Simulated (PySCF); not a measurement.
```xyz
21

C    -3.1010   -1.3365   -0.2850
B    -1.6924   -1.1345    0.3731
C    -0.7819    0.1030   -0.0215
C    -1.3329    1.3529    0.7033
N     0.6306   -0.0866    0.2722
Si    1.8945    0.7490   -0.5295
Si    3.8824   -0.1291    0.2089
H    -3.3829   -0.5655   -0.9975
H    -3.1238   -2.2923   -0.8090
H    -3.8847   -1.4033    0.4692
H    -1.3260   -1.8837    1.1974
H    -0.8343    0.3174   -1.0947
H    -2.3611    1.5448    0.4094
H    -0.7236    2.2179    0.4515
H    -1.3004    1.2091    1.7817
H     0.7731   -0.4121    1.2160
H     1.8568    2.2245   -0.3730
H     1.6213    0.5399   -1.9614
H     3.7647   -1.2872    1.1024
H     4.7270   -0.5619   -0.9070
H     4.6857    0.8510    0.9476
```

Geometry: GFN2-xTB.

These are results of PBE0/pcSseg-1, SCF density, gas phase, non-relativistic (PySCF 2.14.0), not measurements.

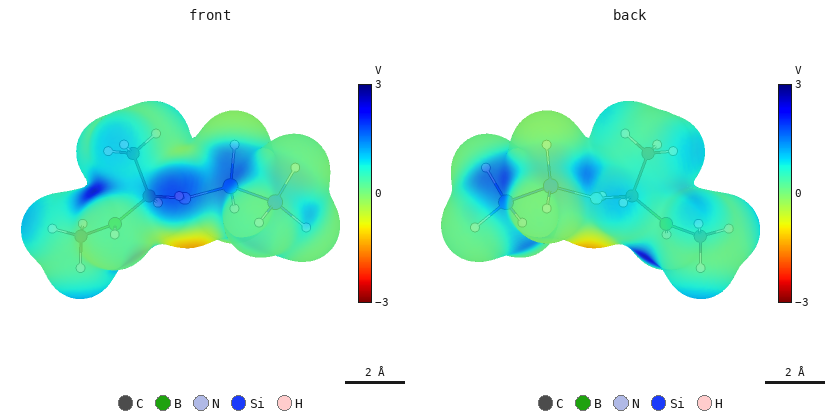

C$_{3}$H$_{14}$BNSi$_{2}$. The electrostatic potential painted on the density surface at 0.004 e/bohr³, seen from the front and from behind; the colour scale runs from red (negative) to blue (positive).

Which sites attract a positive test charge, and which a negative one?

Answer. A positive charge is drawn to the negative regions and a negative charge to the positive ones. The most negative region (about −1.2 V, or −28 kcal/mol for a unit charge) lies over N5, the most positive (about +2.2 V, or +51 kcal/mol for a unit charge) over B2. N5 is a likely acceptor of a hydrogen bond.

What dipole moment does the calculation give?

Answer. Its dipole moment is 1.64 D.

Time and hardware: the PBE0/pcSseg-1 NMR shielding run behind this (21 atoms in its input) needed 75 s of wall time on one thread of Arm Neoverse N1, with a peak memory of 0.93 GiB. The host was shared, so the time is rough.
